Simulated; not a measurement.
# FeBr3: a trial structure relaxed

Where does FeBr3 go from the start given, TiAl3 (D0_22) type (I4/mmm, No. 139)?

Method: DFT PBE, scalar-relativistic, plane waves, PAW.

**1. Starting point**

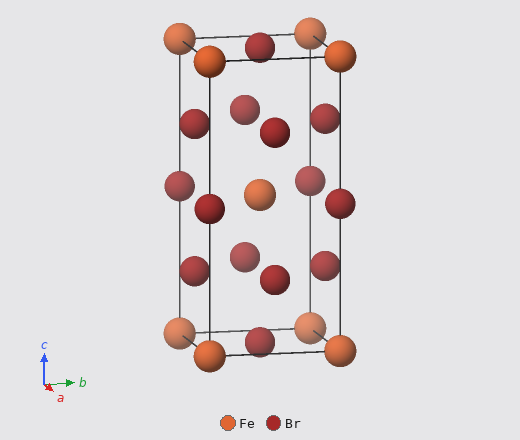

Start, viewed slightly off an axis; iron orange, bromine red. Atoms on the faces are drawn again on the opposite ones. The cell drawn here is the conventional one.

Structure file:

```cif
data_structure
_symmetry_space_group_name_H-M 'I4/mmm'
_symmetry_Int_Tables_number 139
_cell_length_a 4.6909
_cell_length_b 4.6909
_cell_length_c 10.4783
_cell_angle_alpha 90.000
_cell_angle_beta 90.000
_cell_angle_gamma 90.000
_cell_volume 230.57
loop_
_atom_site_label
_atom_site_type_symbol
_atom_site_symmetry_multiplicity
_atom_site_Wyckoff_symbol
_atom_site_fract_x
_atom_site_fract_y
_atom_site_fract_z
_atom_site_occupancy
Fe1 Fe 2 a 0.00000 0.00000 0.00000 1
Br1 Br 2 b 0.50000 0.50000 0.00000 1
Br2 Br 4 d 0.50000 0.00000 0.25000 1
```

**2. A first look at the start**

input.yaml reads:

```yaml
crystal:
  lattice:
    - [-2.3454315159, 2.3454315159, 5.2391457239]
    - [2.3454315159, -2.3454315159, 5.2391457239]
    - [2.3454315159, 2.3454315159, -5.2391457239]
  atoms:
    - { symbol: Fe, position: [0.0, 0.0, 0.0], spin: 4.0 }
    - { symbol: Br, position: [0.5, 0.5, 0.0] }
    - { symbol: Br, position: [0.25, 0.75, 0.5] }
    - { symbol: Br, position: [0.75, 0.25, 0.5] }
basis:
  ecutwfc: 420
kpoints:
  mp_grid: { grid: [6, 6, 6] }
hamiltonian:
  xc: pbe
scf:
  occupations: { method: gaussian, width: 0.1 }
  lower_state_search: "off"
output:
  forces: true
  stress: true
  eigenvalues: true
  populations: true
magnetization:
  spin_polarized: true
```

The run is started by

```console
> dft run input.yaml --threads 1 --pin off --max-ram 2560MiB --backend cpu --events-out ev --progress --plain --runs-dir out
```

Log, cut to the lines that bear on the results:

```text
Warning: RAYON_NUM_THREADS=1 ignored (pool sized by the plan → 1); use --threads N
[...]
Pseudopotentials: kind: paw
Pseudopotential: Fe, paw, valence charge 16, recommended cutoff 420 eV (normal), Fe.paw
Pseudopotential: Br, paw, valence charge 7, recommended cutoff 420 eV (normal), Br.paw
Functional definition: PBE
[...]
Crystal: 4 atoms, lattice volume = 115.283 Å³
Basis set: ecut = 420 eV, 2273 PW (Γ), exchange–correlation on 90×90×90 points (8 copies of the dense FFT grid, shifted against one another)
Bands: 25, of which v1, the nominal top of the filled ones, is band 19 counted from 1 (18 counted from 0)
Symmetry: 16 space group operations
Space group: I4/mmm (ITA 139), of the structure as read, at distance tolerance 4.9e-5 Å
[...]
Fermi energy:    3.866592 eV
[...]
--- Forces (eV/Å), atoms counted from 1 ---
  atom   1  Fe     0.00000000     0.00000000     0.00000000
  atom   2  Br     0.00000000     0.00000000    -0.00000000
  atom   3  Br     0.00000000    -0.00000000     0.00000000
  atom   4  Br     0.00000000     0.00000000     0.00000000
[...]
--- Stress (GPa, compression-positive) ---
       -4.942172      -0.000000       0.000000
       -0.000000      -4.942172       0.000000
       -0.000000      -0.000000      -2.512769
  P = ⅓ Tr σ = -4.1324 GPa (-41.324 kbar)
--- Band table (eV; the first three rows and the last of 60) ---
[... band rows left out ...]
[...]
--- Löwdin populations: 4 sites ---
  site symbol       q [e]    m [muB]
     0     Fe     14.9698     3.6089
     1     Br      7.4093     0.2129
     2     Br      7.2332     0.3816
     3     Br      7.2332     0.3816
  spilling = 0.004175 (of n_electrons = 37.000000)
```

Wall time 23 s (1 thread of Arm Neoverse V2, shared host); peak memory 0.46 GiB.

Site by site:

```csv
atom,moment in the atom's sphere (μB),Löwdin electrons
Fe1,3.59,14.97
Br2,0.19,7.41
Br3,0.36,7.23
Br4,0.36,7.23
```

The Löwdin counts miss 0.15 of the 37 electrons, which the atomic orbitals do not span, so they are no charges.

The probe gives pressure -4.1 GPa, largest force 0.00 eV/Å, gap on this mesh none (metal). Stress or forces are large, so a loose relaxation on a coarse mesh comes first.

(Continued in part 2 of 3.)
